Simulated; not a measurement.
# Stack of 1T-GeTe2 under 1T-VSeTe, upper layer turned by 180° in a perpendicular field, part 2 of 5

What dipole does a perpendicular field induce in the stack of 1T-GeTe2 under 1T-VSeTe, upper layer turned by 180°? A positive field points along +c.

Plane-wave DFT, PBE+U-D4, built-in PAW.

So far: The structure; Relaxing the slab.

## Step 2: Relaxing the slab (continued)

Site moment by atom:

```csv
atom,site moment (μB)
Te1,0.01
Ge2,0.00
Te3,0.00
Te4,-0.16
V5,1.88
Se6,-0.17
```

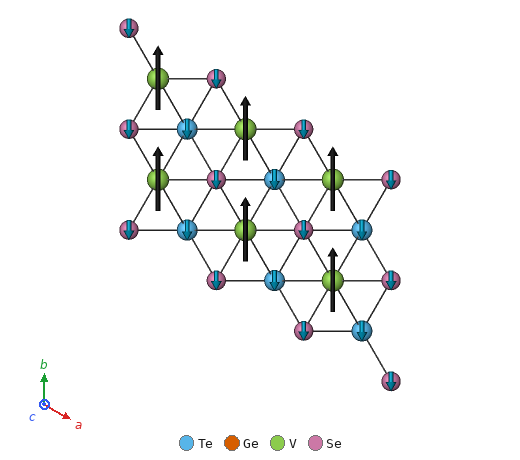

Site moment as arrows, the longest 1.88 μB. Up and down stand for the sign. Arrows give size and sign along the axis of quantisation, drawn up and down the page. Each arrow also spans its atom, so small moments look longer than they are. The two directions have two colours. Bonds to atoms that aren't drawn are left out. Ge lies hidden behind other atoms in this view. 3×2×1 cells are drawn. Some periodic images of atoms are drawn too.

The lattice constant a goes from 3.502 to 3.679 Å.

## Step 3: Atoms held, field 0

a

A sawtooth potential applies the field, turning back in the middle of the vacuum. With the dipole correction the typed value is the field outside the slab. The induced dipole is small, so the SCF threshold is tight.

The cell differs from the one that the last finished run ended in (c 50.393 → 28.081 Å).

Input file input.yaml:

```yaml
crystal:
  lattice:
    - [3.6791500018, 0.0, 0.0]
    - [-1.8395750009, 3.1862373659, 0.0]
    - [0.0, 0.0, 28.0805941031]
  atoms:
    - { symbol: Te, position: [0.6666666667, 0.3333333333, 0.3205060394], spin: 0.01 }
    - { symbol: Ge, position: [0.0, 0.0, 0.3857235193] }
    - { symbol: Te, position: [0.3333333333, 0.6666666667, 0.4507761167] }
    - { symbol: Te, position: [0.6666666667, 0.3333333333, 0.563420695], spin: -0.16 }
    - { symbol: V, position: [0.3333333333, 0.6666666667, 0.6315822455], spin: 1.88 }
    - { symbol: Se, position: [0.0, 0.0, 0.6794939606], spin: -0.17 }
magnetization:
  spin_polarized: true
kpoints:
  mp_grid: { grid: [18, 18, 1] }
  band_path:
    path: [[0, 0, 0], [0.5, 0, 0], [0.33333333, 0.33333333, 0], [0, 0, 0]]
    npoints: 16
hamiltonian:
  xc: pbe
  dispersion: d4
  hubbard: { sites: [{ species: V, l: d, u_eff: 3.0 }] }
scf:
  occupations: { method: fermi_dirac, width: 0.02585 }
  convergence: { dr2_threshold: 1.0e-10 }
efield:
  axis: 3
  dipole_correction: true
  ramp_position: 0.97
  ramp_width: 0.06
  amplitude: 0
output:
  dos: { projected: true, e_range: [-6, 5] }
  bader: true
  write_potential: true
  write_density: true
  volumetric_format: npy
  elf: true
```

On the command line:

```console
> dft run input.yaml --threads 4 --pin off --max-ram 12288MiB --backend cpu --events-out ev --progress --plain --runs-dir out
```

Numbers of over 12 decimals in the logs are rounded to 6 here.

The log of the run:

```text
[...]
Crystal: 6 atoms, lattice volume = 329.179 Å³
Basis set: ecut = 420 eV, 6417 PW (Γ)
Bands: 56, of which v1, the nominal top of the filled ones, is band 46 counted from 1 (45 counted from 0)
Symmetry: 6 space group operations
k-points: 37 of 324 (time reversal used)
[...]
Starting moments: Σ|m| = 2.22 μB on 4 of 6 sites
[...]
SCF iter   1: F=—  HF=-33617.291715 eV  |F-HF|=—  |Δ(HF+E_count)|=         —  Δρ=2.91e-2 (↑2.91e-2 ↓1.12e-2)  dr2=4.82e1  dr2_m=7.29e-1  M=2.550 μB ∫|m|=3.272 μB  β_m=0.30  ethr=3.10e-3  p=0.000 e·Å  D=1.57e-6 V/Å  ΔV_dip=-0.00 eV  dr2_dipole=2.09e1  V_vac-E_F(+/−)=5.81/5.81 eV  ⟨swp⟩=9.8  Hψ=17960  notcnv=0
efield: sawtooth ramp at fractional position 0.9700 (set: `efield.ramp_position`, or a place that a band, a saddle search or an elastic batch's reference lends), width 0.0600; the density the first Hamiltonian is built on has a dipole p = 0.000 e·Å; the dipole correction subtracts the counter field D = 1.57e-6 V/Å, which shifts the + side's vacuum level by -0.00 eV against the − side's; the planar-averaged density in the ramp window peaks in size at 6.3e-6 e/Å³
[...]
SCF iter   2: F=—  HF=-33617.183697 eV  |F-HF|=—  |Δ(HF+E_count)|=   1.08e-1  Δρ=1.95e-2 (↑1.95e-2 ↓9.31e-3)  dr2=3.19e0  dr2_m=2.08e-1  M=1.542 μB ∫|m|=2.492 μB  β_m=0.30  ethr=3.10e-3  p=0.000 e·Å  D=1.46e-6 V/Å  ΔV_dip=-0.00 eV  dr2_dipole=5.42e-1  V_vac-E_F(+/−)=5.60/5.60 eV  ⟨swp⟩=3.0  Hψ=6135  notcnv=0  defer=179  κ⁻¹=1.0e0(r=1)
[...]
SCF iter   7: F=—  HF=-33616.863600 eV  |F-HF|=—  |Δ(HF+E_count)|=   1.71e-2  Δρ=3.58e-3 (↑3.58e-3 ↓1.62e-3)  dr2=1.69e-1  dr2_m=1.41e-2  M=1.602 μB ∫|m|=3.005 μB  β_m=1.20  ethr=2.23e-4  p=-0.070 e·Å  D=-3.87e-2 V/Å  ΔV_dip=1.09 eV  dr2_dipole=6.39e-2  V_vac-E_F(+/−)=5.78/4.70 eV  ⟨swp⟩=2.3  Hψ=5445  notcnv=0  defer=178
[...]
spin-set hold released at iteration 7 (site moments contracting): the magnetisation degrees of freedom join the quasi-Newton model from the next iteration; the mixer history was flushed
SCF iter   8: F=—  HF=-33618.619357 eV  |F-HF|=—  |Δ(HF+E_count)|=    1.76e0  Δρ=3.34e-2 (↑3.34e-2 ↓6.79e-3)  dr2=8.20e1  dr2_m=7.50e-1  M=2.789 μB ∫|m|=3.664 μB  β_m=1.20  ethr=1.86e-4  p=0.074 e·Å  D=4.09e-2 V/Å  ΔV_dip=-1.15 eV  dr2_dipole=4.03e1  V_vac-E_F(+/−)=4.61/5.76 eV  ⟨swp⟩=5.1  Hψ=9808  notcnv=0  defer=252  κ⁻¹=1.0e0(r=1)
density mixer auto → broyden: no gap read (density of states about μ 0.80 of a free-electron gas's, 72 screened modes)
SCF iter   9: F=—  HF=-33616.896531 eV  |F-HF|=—  |Δ(HF+E_count)|=    1.72e0  Δρ=3.58e-3 (↑3.58e-3 ↓1.07e-3)  dr2=1.63e-1  dr2_m=8.79e-3  M=1.691 μB ∫|m|=3.193 μB  β_m=1.20  ethr=1.86e-4  p=-0.074 e·Å  D=-4.08e-2 V/Å  ΔV_dip=1.15 eV  dr2_dipole=5.17e-4  V_vac-E_F(+/−)=5.77/4.62 eV  ⟨swp⟩=4.2  Hψ=6594  notcnv=1  defer=214  κ⁻¹=5.3e-4(r=2)
[...]
SCF iter  89: F=-33617.136488 eV  HF=-33617.136488 eV  |F-HF|=1.67e-10  |Δ(HF+E_count)|=  5.82e-11  Δρ=3.02e-8 (↑2.94e-8 ↓3.02e-8)  dr2=3.27e-12  dr2_m=2.34e-12  M=1.654 μB ∫|m|=2.730 μB  ethr=1.00e-12  p=-0.078 e·Å  D=-4.29e-2 V/Å  ΔV_dip=1.20 eV  dr2_dipole=8.53e-13  V_vac-E_F(+/−)=5.87/4.67 eV  ⟨swp⟩=19.6  Hψ=21610  notcnv=0
SCF 1 converged in 89 iterations: F = -33617.136488 eV  dr2 = 3.27e-12
[...]
Symmetry: 2 space group operations
k-points: 91 of 324 (time reversal used)
[...]
SCF iter   1: F=—  HF=-33617.136488 eV  |F-HF|=—  |Δ(HF+E_count)|=         —  Δρ=3.49e-8 (↑3.27e-8 ↓3.49e-8)  dr2=4.16e-12  dr2_m=2.46e-12  M=1.654 μB ∫|m|=2.730 μB  ethr=1.00e-12  p=-0.078 e·Å  D=-4.29e-2 V/Å  ΔV_dip=1.20 eV  dr2_dipole=8.75e-13  V_vac-E_F(+/−)=5.87/4.67 eV  ⟨swp⟩=1.8  Hψ=47179  notcnv=0
efield: sawtooth ramp at fractional position 0.9700 (kept from the solve that this one continues, or follows in the run), width 0.0600; the density the first Hamiltonian is built on has a dipole p = -0.078 e·Å; the dipole correction subtracts the counter field D = -4.29e-2 V/Å, which shifts the + side's vacuum level by +1.20 eV against the − side's; the planar-averaged density in the ramp window peaks in size at 6.7e-6 e/Å³
[...]
SCF iter   2: F=—  HF=-33617.254564 eV  |F-HF|=—  |Δ(HF+E_count)|=   1.18e-1  Δρ=5.91e-3 (↑5.91e-3 ↓2.22e-3)  dr2=6.17e0  dr2_m=1.76e-2  M=1.452 μB ∫|m|=2.663 μB  ethr=1.10e-6  p=-0.124 e·Å  D=-6.79e-2 V/Å  ΔV_dip=1.91 eV  dr2_dipole=3.16e0  V_vac-E_F(+/−)=6.27/4.36 eV  ⟨swp⟩=1.0  Hψ=45021  notcnv=0
[...]
SCF iter   4: F=—  HF=-33617.136493 eV  |F-HF|=—  |Δ(HF+E_count)|=   1.50e-3  Δρ=8.50e-5 (↑8.50e-5 ↓3.53e-5)  dr2=3.24e-4  dr2_m=2.67e-6  M=1.656 μB ∫|m|=2.731 μB  ethr=1.10e-6  p=-0.078 e·Å  D=-4.28e-2 V/Å  ΔV_dip=1.20 eV  dr2_dipole=9.77e-5  V_vac-E_F(+/−)=5.87/4.66 eV  ⟨swp⟩=1.0  Hψ=24318  notcnv=0
an SCF along what the orbitals of the run's state read of its open shells (or to have them read: on a GPU, or by another smearing), with 4 of the crystal's symmetry operations given up (91 k-points in place of 37), reached no lower state that the run goes on to. This is no proof of a minimum
[...]
this state was not tested for a lower state beside it, because the mixer in use, unlike msr1, does not test its closes by its own steps (another_mixer; see scf.mixing.algorithm and scf.lower_state_search)
NSCF: frozen V_eff on 49 k-points
[...]
SCF converged after 89 iterations
Magnetization: 1.6545 μB (46.3272 up, 44.6728 down)
Absolute magnetization: 2.7198 μB (∫|ρ↑−ρ↓|, with the PAW one-centre terms)
[...]
Per-site moments (μB) at R_I (Å): [(-0.00470341, 1.156904), (-0.000278544, 1.155658), (-0.00651815, 1.155658), (-0.172054, 1.179455), (1.877319, 1.037183), (-0.170177, 1.037183)]
Free energy (F): -33617.136488 eV
[...]
Internal energy: -33617.126102 eV  (E = F + TS)
E sigma→0 (E₀):  -33617.131295 eV
Entropy (-TS):   -0.010386 eV (-1.731 meV/atom)
Fermi energy:    1.711340 eV
Dipole field:    D = -0.042887 V/Å  (p = -0.078019 e·Å, saw-weighted, corrected)
Work function:   Φ+ = 5.8715 eV   Φ− = 4.6672 eV
Levels:          The Fermi level and band energies are counted from a zero that moves with the ramp; work functions are not
[...]
--- Band table (eV; the first three rows and the last of 74) ---
  k-point 0 ↑: bands = [... 42 lower, 1.9648, 2.5485, 2.5485, 3.0719, 3.0818, 3.0818, 3.0968, 4.9674, ... 6 higher]
  k-point 1 ↑: bands = [... 42 lower, 1.8010, 2.2571, 2.5658, 2.6703, 3.0554, 3.2179, 3.3914, 4.7596, ... 6 higher]
  k-point 2 ↑: bands = [... 42 lower, 1.4526, 1.6725, 2.0802, 2.5142, 2.9718, 3.2522, 3.5114, 4.3580, ... 6 higher]
  k-point 36 ↓: bands = [... 42 lower, 0.0932, 0.3108, 0.5008, 1.2296, 4.3097, 4.4728, 4.7140, 4.9254, ... 6 higher]
Occupation matrices written to <dir>
--- Bader charges: 6 sites ---
  site symbol  charge [e]  shift [e]    m [muB]
     0     Te     -0.1908     0.0000    -0.0090
     1     Ge      0.3697     0.0000    -0.0015
     2     Te     -0.1414     0.0000    -0.0116
     3     Te     -0.5113     0.0015    -0.2187
     4      V      1.2497     0.0008     2.0686
     5     Se     -0.7760     0.0007    -0.1734
  estimated error of the sums over rays = 6.3e-4 e
```

Elapsed: 11 min, on 4 threads of Arm Neoverse V1, shared host; peak memory 6.6 GiB.

Reading the cycles: dr2 is the Hartree energy of the density residual (eV), the measure of convergence; HF is the Harris–Foulkes estimate of the energy, which meets the free energy F at convergence.

Numbers from this step:

| Quantity | Value |
| --- | --- |
| energy at zero smearing | -33617.1313 eV |
| total moment | 1.654 μB |
| site moments | -0.004703, -2.79e-4, -0.006518, -0.1721, 1.877, -0.1702 μB |
| upper work function | 5.871 eV |
| lower work function | 4.667 eV |
| dipole along the normal | -0.07802 e·Å |
| step between the vacuum levels | 1.204 eV |

Running mean over a fixed 2.8 Å (it still follows the layers) of the planar mean; the ramp of the sawtooth is left out. Electron's electrostatic potential energy less the Fermi level against z:

```csv
z (Å),electron's electrostatic potential energy less the Fermi level (eV)
4,4.67
5,4.66
6,4.58
7,3.35
8,1.33
9,-1.47
10,-3.59
11,-4.34
12,-3.27
13,-0.595
14,0.450
15,0.632
16,-1.54
17,-3.52
18,-4.41
19,-2.47
20,1.70
21,4.82
22,5.82
23,5.87
24,5.87
25,5.87
```

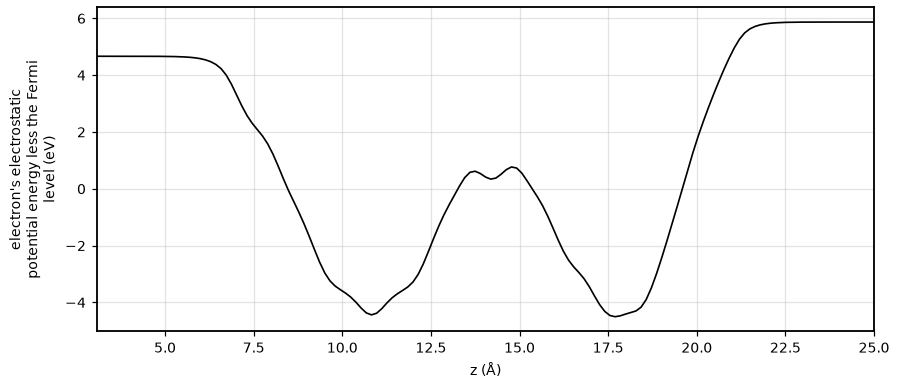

Electron's electrostatic potential energy less the Fermi level, plotted against z.

The density of states has structure finer than the step of the table below, so its rows give means over 0.5 eV, whole bins alone (the curve runs from -6 to 1.99 eV). Peaks (eV: height): total -3.85: 9.67, -2.50: 8.59, -2.25: 8.97, -1.75: 13.6, -1.62: 10.3, -1.40: 8.94, -1.20: 8.06; up -3.85: 7.99, -2.50: 5.04, -2.25: 6.78, -1.75: 9.53, -1.62: 6.89, -0.87: 4.75, 1.28: 6.35; down -3.79: 4.54, -3.71: 5.47, -3.30: 5.29, -1.73: 4.45, -1.56: 5.11, -1.40: 6.39, -1.20: 4.38.

Table of density of states by energy, zero at the Fermi level; means over each step; values in states/eV a cell:

```csv
energy (eV),total,up,down
-5.5,0.409,0.203,0.206
-5.0,1.43,0.781,0.644
-4.5,1.83,1.11,0.716
-4.0,4.26,2.55,1.71
-3.5,4.76,2.09,2.68
-3.0,3.00,1.53,1.47
-2.5,6.00,3.68,2.31
-2.0,5.79,3.28,2.51
-1.5,7.17,3.41,3.76
-1.0,5.01,2.62,2.38
-0.5,4.39,2.43,1.97
0.0,4.01,2.23,1.78
0.5,2.19,1.21,0.976
1.0,1.32,0.818,0.503
1.5,2.43,2.08,0.347
```

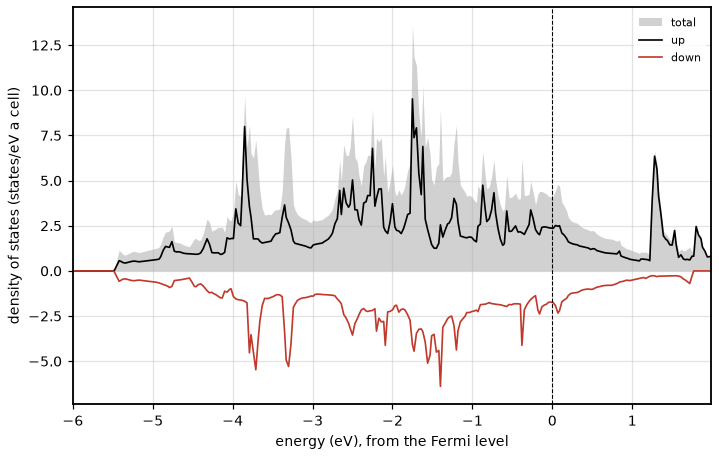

Density of states against energy. Down spins are drawn negative.

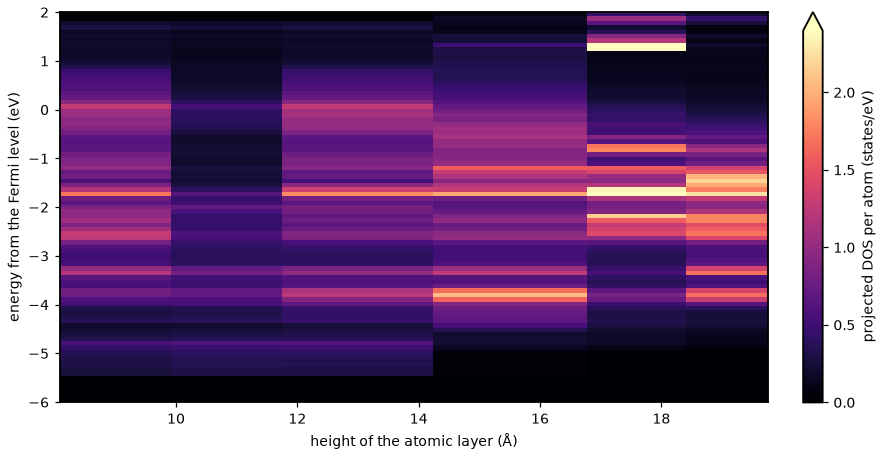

Projected DOS per atom over height of the atomic layer and energy from the Fermi level. Layers: Te Ge Te Te V Se from below.

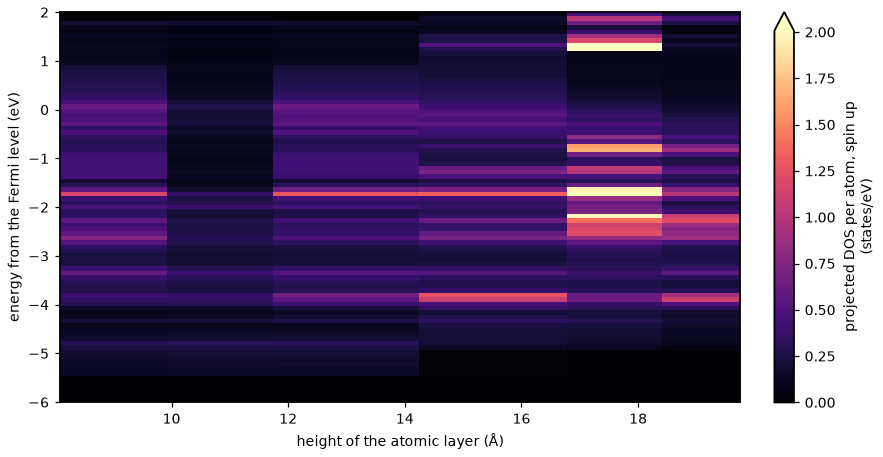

Projected DOS per atom, spin up over height of the atomic layer and energy from the Fermi level. Layers: Te Ge Te Te V Se from below.

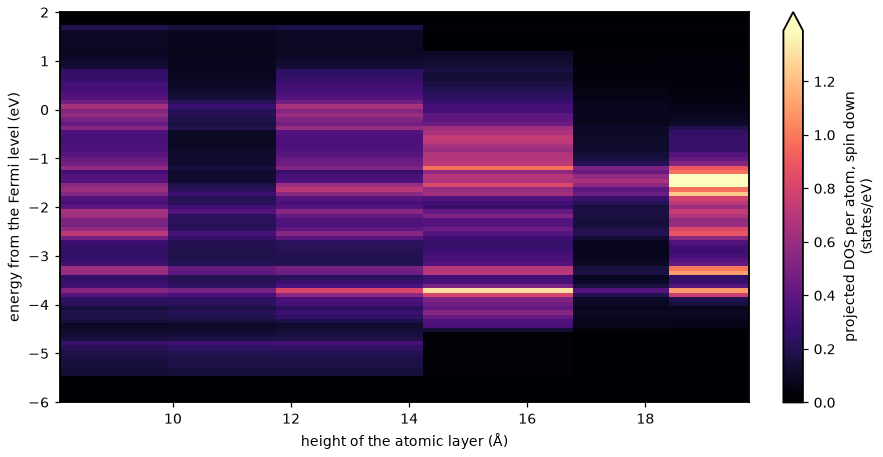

Projected DOS per atom, spin down over height of the atomic layer and energy from the Fermi level. Layers: Te Ge Te Te V Se from below.

Deep bands are left out, so band numbers here count from the lowest band kept and differ from the log's. The electronic bands at the labelled points (eV, zero at the Fermi level; # counts the bands kept):

```csv
point,up #9,up #11,up #13,up #15,down #7,down #8,down #10,down #13
Γ,0.25,0.84,1.36,1.37,0.25,0.25,0.82,1.38
M,-2.00,-0.90,-0.45,-0.09,-2.01,-1.66,-1.47,-0.16
K,-2.25,-1.61,-0.81,-0.33,-3.15,-2.59,-1.62,-0.48
Γ,0.25,0.84,1.36,1.37,0.25,0.25,0.82,1.38
```

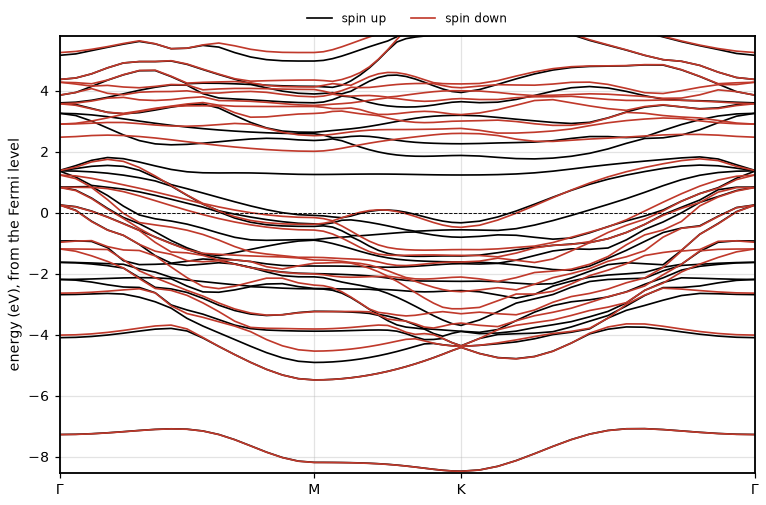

Electronic bands along the path; the two colours are the two spins.

Site moment by atom:

```csv
atom,site moment (μB)
Te1,0.00
Ge2,0.00
Te3,-0.01
Te4,-0.17
V5,1.88
Se6,-0.17
```

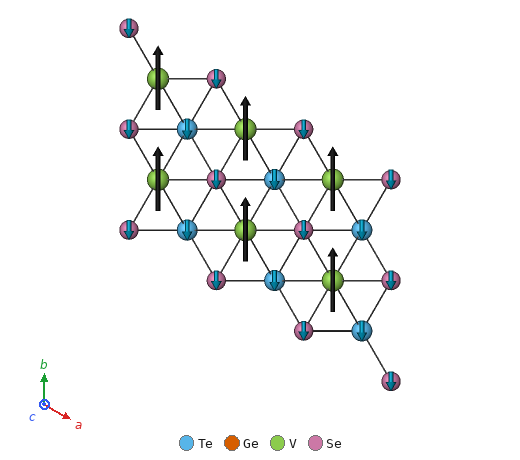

Site moment as arrows, the longest 1.88 μB. Up and down stand for the sign. Arrows give size and sign along the axis of quantisation, drawn up and down the page. Each arrow also spans its atom, so small moments look longer than they are. The two directions have two colours. Bonds to atoms that aren't drawn are left out. Ge lies hidden behind other atoms in this view. 3×2×1 cells are drawn. Some periodic images of atoms are drawn too.

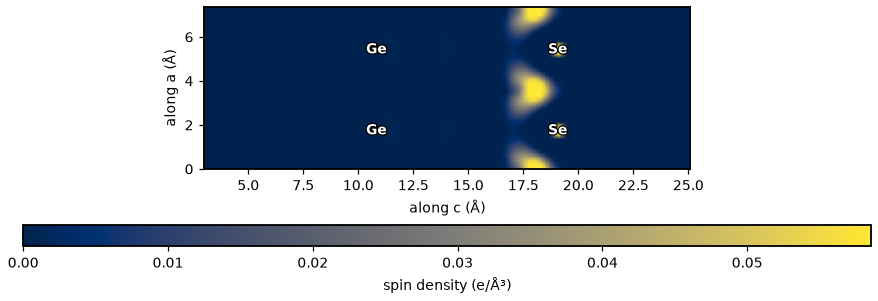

Spin density in the ca plane at fractional y = 0.000, with atoms of Ge and Se within 0.2 Å of it. The map starts off the cell's origin, so that atoms lie inside it. The far vacuum is left out of the map.

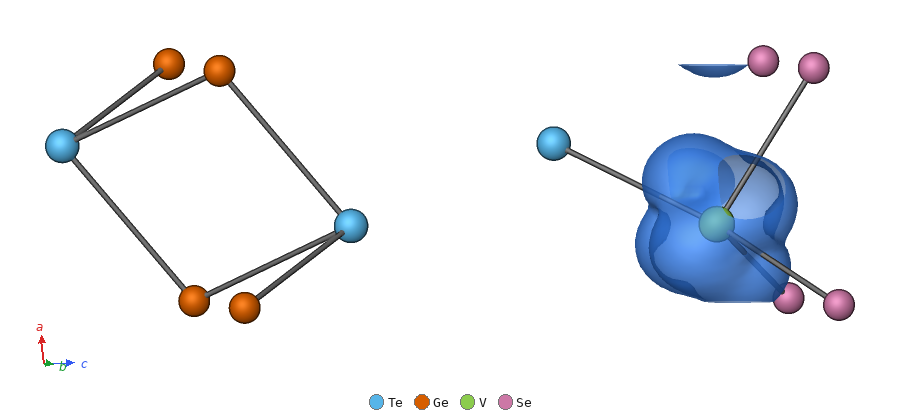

Surface of spin density = 0.054 e/Å³, which holds about 70 % of the integral of its size. Bonds to atoms that aren't drawn are left out.

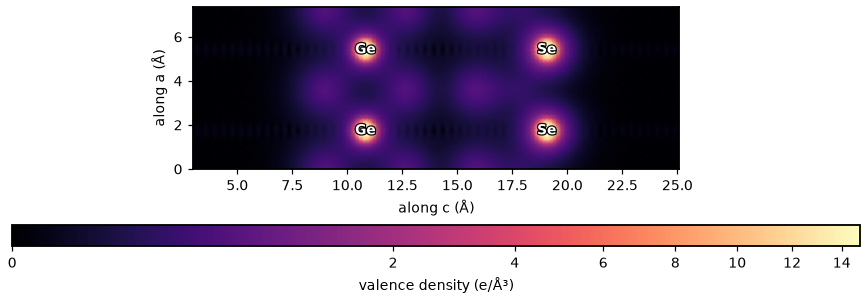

Valence density in the ca plane at fractional y = 0.000, with atoms of Ge and Se within 0.2 Å of it. It is the smooth field of the valence electrons, not physical close to the nuclei. The map starts off the cell's origin, so that atoms lie inside it. The colour scale is stretched toward low values. The far vacuum is left out of the map.

[end of part 2 of 5]

[Logs are printed without paths, hosts, clocks, repeated set-up lines and the standing remarks that a program may print on its own settings, such as how far it seeks lower states.]

[Hosts, paths, dates, database ids (printed as entryN), source tags and the programs' standing remarks are cut or masked in the printed files.]

[Maps of the electrostatic potential energy from the program leave out the sawtooth potential of an applied field or a dipole correction, so their vacuum need not be flat; planar profiles and work functions include it.]
